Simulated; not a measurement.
**Single-point calculation of B3C**

B3C (P6₃/mcm, 8 atoms in the cell), computed with DFT PBE, scalar-relativistic, plane waves, PAW, spin-polarised.

The structure was made by swapping elements on the sites of another compound; it need not be a known phase. It belongs to a series of runs on one base structure; here: RuBr3 type (P6_3/mcm, No. 193). Figures and captions count atoms from 1; the log counts them from 0 in places.

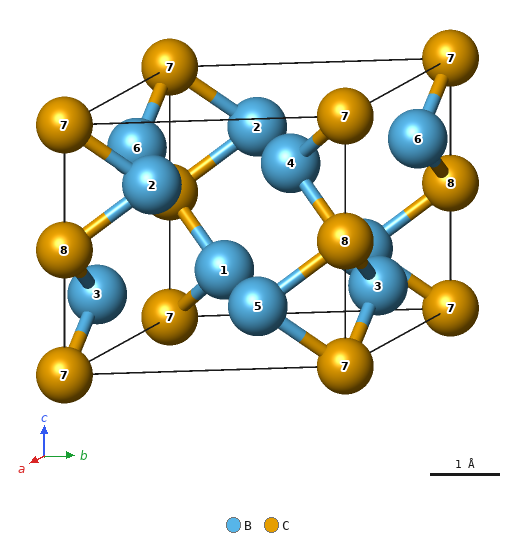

The structure (ball-and-stick view of the cell of the calculation, seen slightly off an axis; atoms are numbered from 1 in the order of the input).

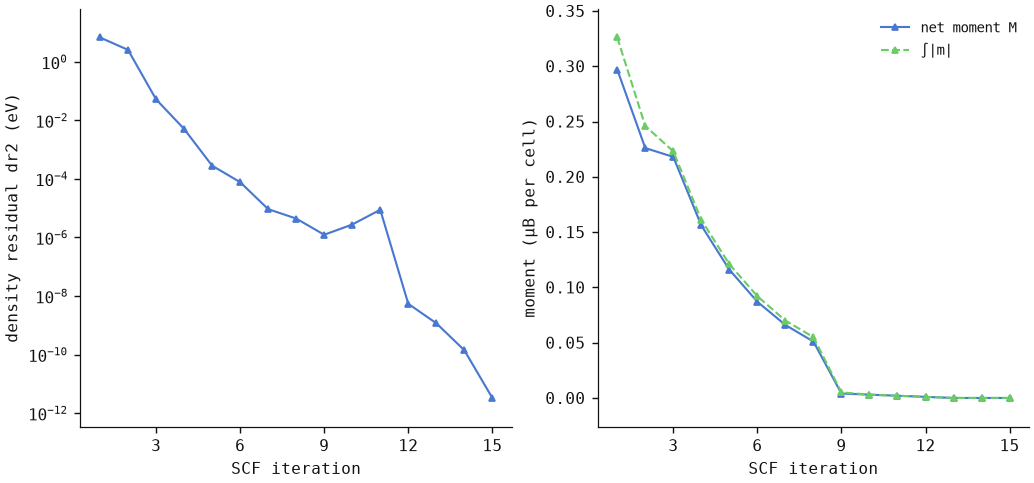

Convergence of the self-consistent field: density residual dr2 and magnetic moment against the SCF iteration. The residual falls unevenly and jumps up by a factor of two or more 2 times on the way down. The net moment goes from 0.3 to 0.0 μB per cell, and ∫|m| falls to zero.

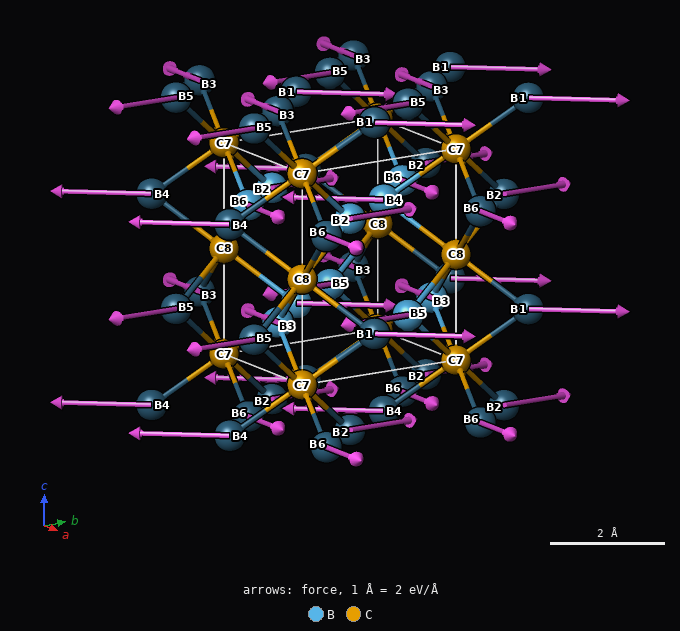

Forces on the atoms as pink arrows (ball-and-stick view of the cell of the calculation, seen slightly off an axis; neighbours outside the cell are drawn fainter; atoms are numbered from 1 in the order of the input). The largest act on all 6 B atoms (3.74 eV/Å). The geometry is not a stationary point of this energy.

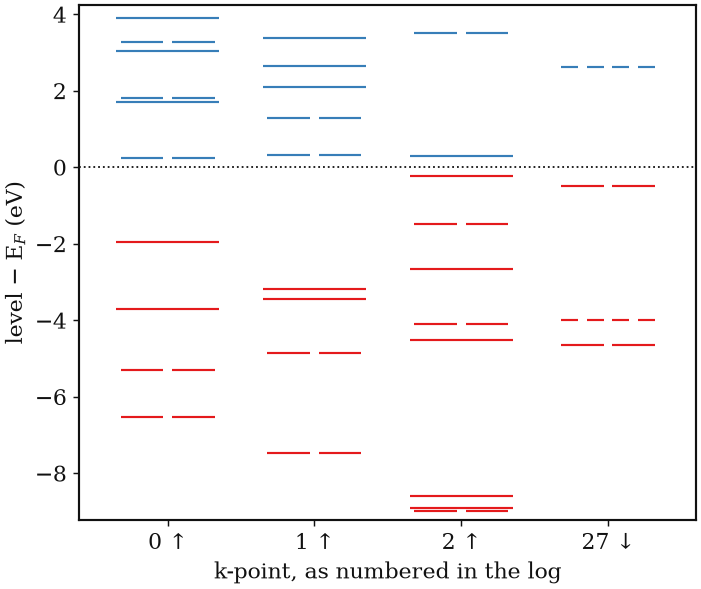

Kohn–Sham levels near the Fermi level (dotted) at the few k-points that the log prints; levels within 0.02 eV of each other stand side by side. The system is metallic on the full mesh.

The input that produced these results follows, with the program's output.

## The input
```yaml
crystal:
  lattice:
    - [4.170668724, 0.0, 0.0]
    - [-2.085334362, 3.6119050657, 0.0]
    - [0.0, 0.0, 3.7677708777]
  atoms:
    - { symbol: B, position: [0.3115, 0.3115, 0.25] }
    - { symbol: B, position: [0.0, 0.3115, 0.75] }
    - { symbol: B, position: [0.6885, 0.0, 0.25] }
    - { symbol: B, position: [0.6885, 0.6885, 0.75] }
    - { symbol: B, position: [0.0, 0.6885, 0.25] }
    - { symbol: B, position: [0.3115, 0.0, 0.75] }
    - { symbol: C, position: [0.0, 0.0, 0.0], spin: 1.0 }
    - { symbol: C, position: [0.0, 0.0, 0.5], spin: 1.0 }
basis:
  ecutwfc: 420
kpoints:
  mp_grid: { grid: [6, 6, 6] }
hamiltonian:
  xc: pbe
scf:
  occupations: { method: gaussian, width: 0.1 }
  lower_state_search: "off"
output:
  forces: true
  stress: true
  eigenvalues: true
  populations: true
magnetization:
  spin_polarized: true
```

Launch command:
```bash
dft run input.yaml --threads 1 --pin off --max-ram 2560MiB --backend cpu --events-out ev --progress --plain --runs-dir out
```

## The program's output
```
Engine: dft, aarch64-unknown-linux-gnu
Pseudopotentials: kind: paw
Pseudopotential: B, paw, valence charge 3, recommended cutoff 420 eV (normal), B.paw
Pseudopotential: C, paw, valence charge 4, recommended cutoff 420 eV (normal), C.paw
Functional definition: PBE
  parameter kappa = 0.804
  parameter beta = 0.06672455060314922
  exchange = pbe_x(kappa = kappa, mu = beta*pi^2/3)
  correlation = pbe_c(beta = beta)
Crystal: 8 atoms, lattice volume = 56.758 Å³
Basis set: ecut = 420 eV, 1135 PW (Γ), exchange–correlation on 60×60×54 points (8 copies of the dense FFT grid, shifted against one another)
Bands: 22, of which v1, the nominal top of the filled ones, is band 13 counted from 1 (12 counted from 0)
Symmetry: 24 space group operations
Space group: P63/mcm (ITA 193), of the structure as read, at distance tolerance 3.8e-5 Å
Magnetic group: BNS 193.253 (UNI 1483), of the structure as read, at distance tolerance 3.8e-5 Å
k-points: 28 of 216
Non-local potential: B, projectors of the file, l = 0: 2, l = 1: 2, l = 2: 1
Non-local potential: C, projectors of the file, l = 0: 2, l = 1: 2, l = 2: 1
PAW form: soft (Blöchl's): semilocal exchange-correlation on the pseudo side does not see the compensation charge
PAW one-centre angular grid: B, 110 points (default); XC on 64 Gauss nodes
PAW one-centre angular grid: C, 110 points (default); XC on 64 Gauss nodes
Initial density: superposition of atomic densities (chi_scale 0.1, normalization cell, long waves kept (reshape's long-wave potential 0.02 eV rms))
Starting moments: Σ|m| = 2 μB on 2 of 8 sites
Initial wavefunctions: pseudopotential atomic-orbital guess
Functional: x = pbe(κ = 0.804, μ = 0.2195149727645171), c = pbe(β = 0.06672455060314922)
SCF iter   1: F=—  HF=-1419.889937 eV  |F-HF|=—  |Δ(HF+E_count)|=         —  Δρ=7.39e-2 (↑3.24e-2 ↓7.39e-2)  dr2=6.80e0  dr2_m=4.90e-1  M=0.297 μB ∫|m|=0.326 μB  β_m=0.30  ethr=3.10e-3  ⟨swp⟩=5.2  Hψ=5751  notcnv=0  defer=7
preconditioner: auto → none  [metal: Δε(μ)=0.009 eV  Ē_g=12.183 eV  σ=0.100 eV  W_gap=0.05  n_scr=8 (ndim 8)  ℏωp=25.1 eV  f_vac=0.000  D(μ)=2.03/eV (n_scr^D=20)  sad-step TF]
SCF iter   2: F=—  HF=-1419.071513 eV  |F-HF|=—  |Δ(HF+E_count)|=   8.18e-1  Δρ=4.92e-2 (↑2.01e-2 ↓4.92e-2)  dr2=2.56e0  dr2_m=2.80e-1  M=0.226 μB ∫|m|=0.246 μB  β_m=0.30  ethr=3.10e-3  ⟨swp⟩=2.4  Hψ=2624  notcnv=0  defer=118
SCF iter   3: F=—  HF=-1418.551430 eV  |F-HF|=—  |Δ(HF+E_count)|=   5.20e-1  Δρ=1.89e-2 (↑1.89e-2 ↓1.75e-2)  dr2=5.24e-2  dr2_m=1.44e-1  M=0.218 μB ∫|m|=0.223 μB  β_m=0.30  ethr=3.10e-3  ⟨swp⟩=2.2  Hψ=2244  notcnv=0  defer=120
SCF iter   4: F=—  HF=-1418.597604 eV  |F-HF|=—  |Δ(HF+E_count)|=   4.62e-2  Δρ=1.34e-2 (↑1.27e-2 ↓1.34e-2)  dr2=5.12e-3  dr2_m=8.60e-2  M=0.156 μB ∫|m|=0.161 μB  β_m=0.30  ethr=2.02e-4  ⟨swp⟩=1.6  Hψ=1905  notcnv=0  defer=134
SCF iter   5: F=—  HF=-1418.629362 eV  |F-HF|=—  |Δ(HF+E_count)|=   3.18e-2  Δρ=9.84e-3 (↑9.83e-3 ↓9.84e-3)  dr2=2.84e-4  dr2_m=5.02e-2  M=0.116 μB ∫|m|=0.121 μB  β_m=0.30  ethr=1.97e-5  ⟨swp⟩=2.2  Hψ=1833  notcnv=0  defer=134
SCF iter   6: F=—  HF=-1418.647805 eV  |F-HF|=—  |Δ(HF+E_count)|=   1.84e-2  Δρ=7.61e-3 (↑7.43e-3 ↓7.61e-3)  dr2=7.77e-5  dr2_m=2.94e-2  M=0.087 μB ∫|m|=0.092 μB  β_m=0.30  ethr=1.09e-6  ⟨swp⟩=2.0  Hψ=1845  notcnv=0  defer=134
SCF iter   7: F=—  HF=-1418.658419 eV  |F-HF|=—  |Δ(HF+E_count)|=   1.06e-2  Δρ=5.72e-3 (↑5.72e-3 ↓5.70e-3)  dr2=9.30e-6  dr2_m=1.70e-2  M=0.066 μB ∫|m|=0.070 μB  β_m=0.30  ethr=2.99e-7  ⟨swp⟩=2.7  Hψ=2045  notcnv=0  defer=134
Mixer restart at iter 7: flushing history
spin-set hold released at iteration 7 (site moments contracting): the magnetisation degrees of freedom join the quasi-Newton model from the next iteration; the mixer history was flushed
SCF iter   8: F=—  HF=-1418.664512 eV  |F-HF|=—  |Δ(HF+E_count)|=   6.09e-3  Δρ=4.34e-3 (↑4.34e-3 ↓4.32e-3)  dr2=4.44e-6  dr2_m=9.76e-3  M=0.051 μB ∫|m|=0.055 μB  β_m=0.65  ethr=3.58e-8  ⟨swp⟩=3.1  Hψ=2407  notcnv=0  defer=134
SCF iter   9: F=—  HF=-1418.672660 eV  |F-HF|=—  |Δ(HF+E_count)|=   8.15e-3  Δρ=1.49e-4 (↑1.45e-4 ↓1.49e-4)  dr2=1.24e-6  dr2_m=1.09e-5  M=0.004 μB ∫|m|=0.005 μB  β_m=0.82  ethr=1.71e-8  ⟨swp⟩=4.3  Hψ=2992  notcnv=0  defer=134
SCF iter  10: F=—  HF=-1418.672686 eV  |F-HF|=—  |Δ(HF+E_count)|=   2.57e-5  Δρ=6.14e-5 (↑6.14e-5 ↓5.37e-5)  dr2=2.77e-6  dr2_m=1.38e-6  M=0.003 μB ∫|m|=0.003 μB  β_m=0.90  ethr=4.77e-9  ⟨swp⟩=2.6  Hψ=2175  notcnv=0  defer=134
SCF iter  11: F=—  HF=-1418.672691 eV  |F-HF|=—  |Δ(HF+E_count)|=   5.17e-6  Δρ=5.11e-5 (↑5.11e-5 ↓4.97e-5)  dr2=8.88e-6  dr2_m=2.10e-7  M=0.002 μB ∫|m|=0.002 μB  β_m=0.90  ethr=4.77e-9  ⟨swp⟩=3.1  Hψ=2214  notcnv=0  defer=134
iter 12 did not close the SCF: its close was put off for a magnetic moment that had not settled (scf_convergence_deferred on its scf_iter line)
SCF iter  12: F=-1418.672689 eV  HF=-1418.672689 eV  |F-HF|=9.63e-8  |Δ(HF+E_count)|=   1.87e-6  Δρ=1.12e-5 (↑1.06e-5 ↓1.12e-5)  dr2=5.43e-9  dr2_m=6.09e-8  M=0.001 μB ∫|m|=0.001 μB  β_m=0.95  ethr=3.85e-10  ⟨swp⟩=8.3  Hψ=6377  notcnv=0
iter 13 did not close the SCF: its close was put off for a magnetic moment that had not settled (scf_convergence_deferred on its scf_iter line)
SCF iter  13: F=-1418.672689 eV  HF=-1418.672689 eV  |F-HF|=1.65e-9  |Δ(HF+E_count)|=   2.14e-7  Δρ=2.19e-6 (↑1.57e-6 ↓2.19e-6)  dr2=1.18e-9  dr2_m=1.63e-9  M=0.000 μB ∫|m|=0.000 μB  β_m=0.97  ethr=2.09e-11  ⟨swp⟩=1.8  Hψ=4155  notcnv=0
iter 14 did not close the SCF: its close was put off for a magnetic moment that had not settled (scf_convergence_deferred on its scf_iter line)
SCF iter  14: F=-1418.672689 eV  HF=-1418.672689 eV  |F-HF|=3.52e-11  |Δ(HF+E_count)|=   4.36e-9  Δρ=5.33e-7 (↑5.33e-7 ↓2.73e-7)  dr2=1.41e-10  dr2_m=5.26e-11  M=0.000 μB ∫|m|=0.000 μB  β_m=0.93  ethr=4.54e-12  ⟨swp⟩=1.1  Hψ=3330  notcnv=0
SCF iter  15: F=-1418.672689 eV  HF=-1418.672689 eV  |F-HF|=8.19e-12  |Δ(HF+E_count)|=  1.12e-10  Δρ=1.11e-7 (↑7.30e-8 ↓1.11e-7)  dr2=3.30e-12  dr2_m=3.70e-12  M=0.000 μB ∫|m|=0.000 μB  ethr=1.00e-12  ⟨swp⟩=1.0  Hψ=3314  notcnv=0
WARN: the starting moments were not kept: the SCF closed with an absolute magnetisation of 4.4e-6 μB, where they sum to 2 μB in size (2 sites). That is at most 0.1 of that sum. Measured as dr2_m measures the in/out step, that magnetisation stands 1.2e-12 eV from none, at or under the dr2_threshold of 1.0e-7 eV: it is no larger than a step whose dr2_m would equal this threshold. The system may hold no moment; this SCF shows only that its start led to no more than that. To try another start: raise the starting moments (crystal.atoms[].spin, magnetization.per_species, magnetization.initial_magnetization, or on a non-collinear deck that types none of these the spinor_matrix: blocks that start its atoms; where the total moment is fixed, keep their sum and leave initial_magnetization as it is; typed ones take the place of any that the run laid by itself, positive ones on a crystal's lanthanoids without a Hubbard term where scf.initial_density.shell_occupations: [] is typed) or, if the notice of its spin-set hold's release reads "site moments contracting" or "site moments show no strong build", lengthen the hold (scf.mixing.spin_hold: { on: { confirm: 4 } }). Each may lead to a state that holds a moment. A second SCF, from the converged charge density, with the starting moments and any scf.initial_density.shell_occupations laid on it anew, would have followed, and was not run: the deck does not ask for one (magnetization.retry_lost_moments is false, the default). To let it run, set magnetization.retry_lost_moments: true and run the deck again, where that key's refused combinations let it; where memory then withholds it, that run's warning says so.
SCF 1 converged in 15 iterations: F = -1418.672689 eV  dr2 = 3.30e-12
  greatest PAW one-centre occupation: 0.687 electrons in one spin orbital (limit 2), on the C atom at site 7 (counted from 0), in its partial waves of l = 0
SCF converged after 15 iterations
Magnetization: 0.0000 μB (13.0000 up, 13.0000 down)
Absolute magnetization: 0.0000 μB (∫|ρ↑−ρ↓|, with the PAW one-centre terms)
Spin contamination: 0.0000 ħ² per cell (⟨S²⟩ above its minimum at these occupations)
Per-site moments (μB) at R_I (Å): [(2.2754394968311028e-7, 0.6619412301204082), (2.2754394965001493e-7, 0.6619412301204082), (2.2754394965929716e-7, 0.6619412301204082), (2.2754394967595063e-7, 0.6619412301204081), (2.2754394964903605e-7, 0.6619412301204082), (2.27543949660988e-7, 0.6619412301204081), (-1.5426478565957992e-7, 0.6619412301204082), (-1.542647856604412e-7, 0.6619412301204081)]
Free energy (F): -1418.672689 eV
Harris-Foulkes:  -1418.672689 eV  (|F-HF|=8.19e-12)
Internal energy: -1418.659703 eV  (E = F + TS)
E sigma→0 (E₀):  -1418.666196 eV
Entropy (-TS):   -0.012987 eV (-1.623 meV/atom)
Fermi energy:    11.366798 eV
--- Per-component energies (eV) ---
  E_band       = 71.103521
  E_kinetic    = 467.072061
  E_local      = -420.957706  (includes V_loc(G=0)·N_el)
  E_nonlocal   = 132.670810
  E_hartree    = 133.992345
  E_xc         = -287.572575
  E_vxc        = -346.624474  (∫ρ·V_xc dr)
  E_paw        = -669.435271  (= ΣΔE_a)
  E_vpaw       = -29.041858  (= ΣTr[D̂ρ^β])
  E_aug_tail   = 0.000007  (compensation charges beyond the density's cutoff)
  E_ewald      = -774.429375
  E_smearing   = -0.012987  (= −TS)
  E_closure    = 0.000000  (closes the sum)
  Σ components = -1418.672689   (vs F -1418.672689, Δ=0.00e0)
--- Forces (eV/Å), atoms counted from 1 ---
  atom   1  B      1.87162293     3.24174601     0.00000000
  atom   2  B     -1.87162293     3.24174601     0.00000000
  atom   3  B     -3.74324586     0.00000000     0.00000000
  atom   4  B     -1.87162293    -3.24174601     0.00000000
  atom   5  B      1.87162293    -3.24174601     0.00000000
  atom   6  B      3.74324586    -0.00000000     0.00000000
  atom   7  C     -0.00000000     0.00000000     0.00000000
  atom   8  C     -0.00000000     0.00000000     0.00000000
  max |Σ_I F_I| component: 1.26e-15 eV/Å
--- Stress (GPa, compression-positive) ---
        5.370239      -0.000000       0.000000
       -0.000000       5.370239       0.000000
        0.000000       0.000000      64.373875
  P = ⅓ Tr σ = 25.0381 GPa (250.381 kbar)
--- Band table (eV; the first three rows and the last of 56) ---
  k-point 0 ↑: bands = ["-10.2974", "-3.1328", "-1.7702", "-0.9687", "-0.9687", "1.5923", "4.8310", "4.8310", "6.0724", "6.0724", "7.6513", "9.4085", "11.6182", "11.6182", "13.0744", "13.1794", "13.1794", "14.4071", "14.6376", "14.6376", "15.2732", "17.2156"]
  k-point 1 ↑: bands = ["-10.0776", "-4.8910", "-0.7472", "-0.7472", "0.2930", "1.8158", "3.9090", "3.9090", "6.5020", "6.5020", "7.9168", "8.1830", "11.6812", "11.6812", "12.6496", "12.6496", "13.4554", "14.0044", "14.7601", "16.1231", "16.1231", "17.3071"]
  k-point 2 ↑: bands = ["-9.4189", "-6.8040", "-0.0905", "-0.0905", "2.3766", "2.3766", "2.4523", "2.7724", "6.8502", "7.2779", "7.2779", "8.7042", "9.8821", "9.8821", "11.1508", "11.6616", "14.8890", "14.8890", "17.3924", "17.3924", "17.5895", "17.5895"]
  k-point 27 ↓: bands = ["-8.0287", "-8.0287", "-0.4669", "-0.4669", "-0.4669", "-0.4669", "6.7134", "6.7134", "7.3739", "7.3739", "7.3739", "7.3739", "10.8778", "10.8778", "13.9865", "13.9865", "13.9865", "13.9865", "16.2604", "16.2604", "16.2604", "16.2604"]
--- Löwdin populations: 8 sites ---
  site symbol       q [e]    m [muB]
     0      B      2.8693     0.0000
     1      B      2.8693     0.0000
     2      B      2.8693     0.0000
     3      B      2.8693     0.0000
     4      B      2.8693     0.0000
     5      B      2.8693     0.0000
     6      C      4.2852    -0.0000
     7      C      4.2852    -0.0000
  spilling = 0.008223 (of n_electrons = 26.000000)
```

## File populations.tsv
```
# site	symbol	l	j	q_up	q_dn
# orbitals = lowdin
# n_electrons = 26.000000
# spilling = 0.008223
0	B	0_2S	-	0.437284	0.437284
0	B	1_2P	-	0.997371	0.997371
1	B	0_2S	-	0.437284	0.437284
1	B	1_2P	-	0.997371	0.997371
2	B	0_2S	-	0.437284	0.437284
2	B	1_2P	-	0.997371	0.997371
3	B	0_2S	-	0.437284	0.437284
3	B	1_2P	-	0.997371	0.997371
4	B	0_2S	-	0.437284	0.437284
4	B	1_2P	-	0.997371	0.997371
5	B	0_2S	-	0.437284	0.437284
5	B	1_2P	-	0.997371	0.997371
6	C	0_2S	-	0.466836	0.466836
6	C	1_2P	-	1.675750	1.675750
7	C	0_2S	-	0.466836	0.466836
7	C	1_2P	-	1.675750	1.675750
```

## Results in brief

| quantity | value |
| --- | --- |
| outcome | converged |
| space group (tolerance 0.01 Å) | P6₃/mcm (193) |
| electrons treated | 26 |
| free energy | −1418.6727 eV |
| Fermi energy | 11.367 eV |
| gap on the k-point mesh | none (metallic) |
| net moment of the cell | 0.00 μB |
| integrated absolute moment | 0.00 μB |
| pressure | 25.04 GPa |
| largest force (length of the vector) | 3.743 eV/Å |
| hardware | 1 thread of Arm Neoverse V2, 112 GiB of memory available, shared host |
| wall time | 7.7 s |
| peak memory | 0.32 GiB |

## Remarks

The program warns: some starting moments were not kept.
